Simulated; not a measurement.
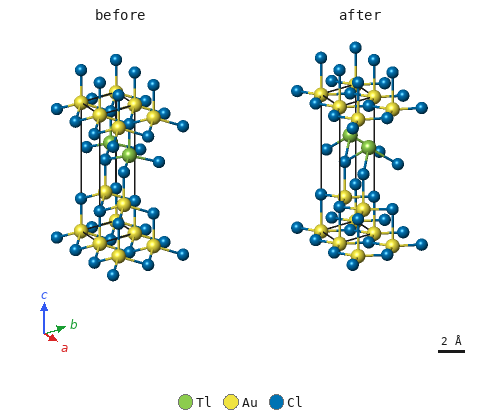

The structure of solid TlAu$_{2}$Cl$_{3}$ (built on the MnCd2Te3-156 type type) before (left) and after (right) a relaxation, at one scale.

Style: ball-and-stick. Shown: the cell of the calculation, repeated 2 × 1 × 1 with one cell outlined, slightly off an axis.

Method: DFT, PBEsol, plane waves, PAW.

The input:
```yaml
crystal:
  lattice:
    - [4.29935248, 0.0, 0.0]
    - [-2.14967624, 3.72334847, 0.0]
    - [0.0, 0.0, 10.44842696]
  atoms:
    - { symbol: Tl, position: [0.33333333, 0.66666667, 0.66410858] }
    - { symbol: Au, position: [0.0, 0.0, 0.99686164] }
    - { symbol: Au, position: [0.66666667, 0.33333333, 0.33764196] }
    - { symbol: Cl, position: [0.0, 0.0, 0.25037032] }
    - { symbol: Cl, position: [0.66666667, 0.33333333, 0.59208768] }
    - { symbol: Cl, position: [0.33333333, 0.66666667, 0.90892982] }
kpoints:
  mp_grid: { grid: [6, 6, 2] }
hamiltonian:
  xc: pbesol
scf:
  occupations: { method: fermi_dirac, width: 0.03 }
relax:
  f_tol: 0.01
  cell: {}
  max_steps: 120
output:
  write_density: true
  write_potential: true
  elf: true
  volumetric_format: npy
```

Launched with:
```bash
dft run input.yaml --threads 2 --pin off --max-ram 18432MiB --backend cpu --events-out ev --progress --plain --runs-dir out
```

> Summarise the run.

The energy falls by 276 meV per atom in 9 accepted moves (10 points after the start). The largest force component goes from 2.3 to 0.008 eV/Å. The pressure goes from 3.55 to 0.02 GPa. At 1 point the geometry stayed and the basis and grid were re-selected for the new cell (energy shift of 0.1 meV per atom at most each time). The largest move relative to the cell is that of Cl6, 0.86 Å along +c. By element the largest moves are Cl 0.86 Å, Au 0.63 Å, Tl 0.18 Å. Cell: a = b 4.299 → 4.241 Å (−1.4 %), c 10.448 → 11.111 Å (+6.3 %). Volume +3.5 %. Near-neighbour distances that change, for instance: Tl1–Cl6 2.558 → 3.402 Å, Au2–Cl4 2.649 → 3.010 Å, Tl1–Cl5 2.594 → 2.903 Å, Au3–Cl5 2.659 → 2.879 Å. Near contacts open: Tl1–Cl6 (2.56 → 3.40 Å). Among the angles between lasting bonds that change: Cl5–Tl1–Cl5 111.9° → 93.9°, Tl1–Cl5–Tl1 111.9° → 93.9°, Cl4–Au3–Cl5 110.2° → 93.9°. The space group stays P3m1 (No. 156).

Cost: a run of the PBEsol relaxation behind this (6 atoms in its input) took 41 s on 2 threads of AMD EPYC 7R13 (Zen 3), with a peak memory of 0.62 GiB. The host was shared, and the program was a development build.
